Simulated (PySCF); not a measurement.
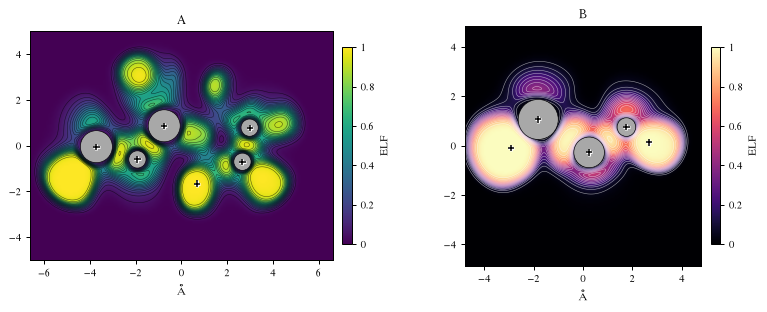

The ELF of 2 systems, each on a plane through atoms (crosses mark nuclei in the plane; grey discs cover the cores).

Theory: PySCF, PBE0/def2-SVPD, SCF density, gas phase.

System 1: C$_{5}$H$_{14}$AlP, the plane of atoms P2, C3 and H13. Geometry: PBE0-D3(BJ)/def2-SVP.

```yaml
atoms:
  - { symbol: C, position_ang: [-0.7775, -1.7870, -0.9579] }
  - { symbol: P, position_ang: [-0.5591, -0.2322, -0.0279] }
  - { symbol: C, position_ang: [-1.7317, -0.3610, 1.3646] }
  - { symbol: Al, position_ang: [-0.9322, 1.7663, -1.4095] }
  - { symbol: C, position_ang: [1.0730, -0.3847, 0.7371] }
  - { symbol: C, position_ang: [1.7767, 0.8631, 1.2079] }
  - { symbol: C, position_ang: [2.2788, 0.1436, 0.0019] }
  - { symbol: H, position_ang: [-0.6398, -2.6664, -0.3105] }
  - { symbol: H, position_ang: [-0.0424, -1.8161, -1.7751] }
  - { symbol: H, position_ang: [-1.7853, -1.8081, -1.3974] }
  - { symbol: H, position_ang: [-1.5869, 0.5024, 2.0294] }
  - { symbol: H, position_ang: [-2.7599, -0.3301, 0.9755] }
  - { symbol: H, position_ang: [-1.5811, -1.2909, 1.9336] }
  - { symbol: H, position_ang: [0.2197, 1.5827, -2.5188] }
  - { symbol: H, position_ang: [-2.4437, 1.4229, -1.8458] }
  - { symbol: H, position_ang: [-0.7252, 2.9269, -0.3131] }
  - { symbol: H, position_ang: [1.2113, -1.2930, 1.3363] }
  - { symbol: H, position_ang: [1.2719, 1.8223, 1.0561] }
  - { symbol: H, position_ang: [2.3453, 0.7885, 2.1381] }
  - { symbol: H, position_ang: [3.2019, -0.4360, 0.0818] }
  - { symbol: H, position_ang: [2.1154, 0.6099, -0.9746] }
```

System 2: C$_{5}$H$_{16}$N$_{2}$Si$_{2}$, the plane of atoms Si2, C3 and Si4. Geometry: PBE0-D3(BJ)/def2-SVP.

```yaml
atoms:
  - { symbol: N, position_ang: [1.3859, -0.7244, 1.8396] }
  - { symbol: Si, position_ang: [0.8209, 0.2212, 0.5095] }
  - { symbol: C, position_ang: [1.9043, 0.1657, -1.0281] }
  - { symbol: Si, position_ang: [3.7195, -0.0096, -0.5759] }
  - { symbol: N, position_ang: [-0.7433, -0.3831, 0.0757] }
  - { symbol: C, position_ang: [-1.8016, -0.5932, 1.0449] }
  - { symbol: C, position_ang: [-2.9121, 0.3935, 0.6426] }
  - { symbol: C, position_ang: [-2.6600, 0.6615, -0.8567] }
  - { symbol: C, position_ang: [-1.4146, -0.1815, -1.1914] }
  - { symbol: H, position_ang: [1.4952, -1.7298, 1.7877] }
  - { symbol: H, position_ang: [1.9565, -0.3132, 2.5672] }
  - { symbol: H, position_ang: [0.8700, 1.6250, 1.0457] }
  - { symbol: H, position_ang: [1.7648, 1.0785, -1.6318] }
  - { symbol: H, position_ang: [1.6221, -0.6946, -1.6588] }
  - { symbol: H, position_ang: [4.6014, 0.2397, -1.7602] }
  - { symbol: H, position_ang: [4.1045, 0.9677, 0.4908] }
  - { symbol: H, position_ang: [4.0108, -1.3871, -0.0729] }
  - { symbol: H, position_ang: [-2.1788, -1.6332, 0.9739] }
  - { symbol: H, position_ang: [-1.4317, -0.4567, 2.0717] }
  - { symbol: H, position_ang: [-2.8226, 1.3248, 1.2216] }
  - { symbol: H, position_ang: [-3.9147, -0.0148, 0.8393] }
  - { symbol: H, position_ang: [-3.5186, 0.3894, -1.4888] }
  - { symbol: H, position_ang: [-2.4575, 1.7289, -1.0306] }
  - { symbol: H, position_ang: [-0.7562, 0.2943, -1.9332] }
  - { symbol: H, position_ang: [-1.7265, -1.1568, -1.6164] }
```

Question: Which map belongs to which system?

Answer: Panel A is system 2, C$_{5}$H$_{16}$N$_{2}$Si$_{2}$: the plane holds Si, C and H. C–C (1.54 Å): the ELF peaks at about 0.95 between the atoms; a covalent bond. Panel B is system 1, C$_{5}$H$_{14}$AlP: the plane holds P, C, Al and H. C–P (1.83 Å): the ELF peaks at about 0.95 between the atoms (a covalent bond).

Run times: of two timed runs behind this (TDDFT PBE0/def2-SVPD; inputs of 21 to 25 atoms), the shorter needed 5.7 min of wall time and the longer 8.1 min, on one thread of Arm Neoverse V1 or Arm Neoverse V2. The hosts were shared with other jobs.
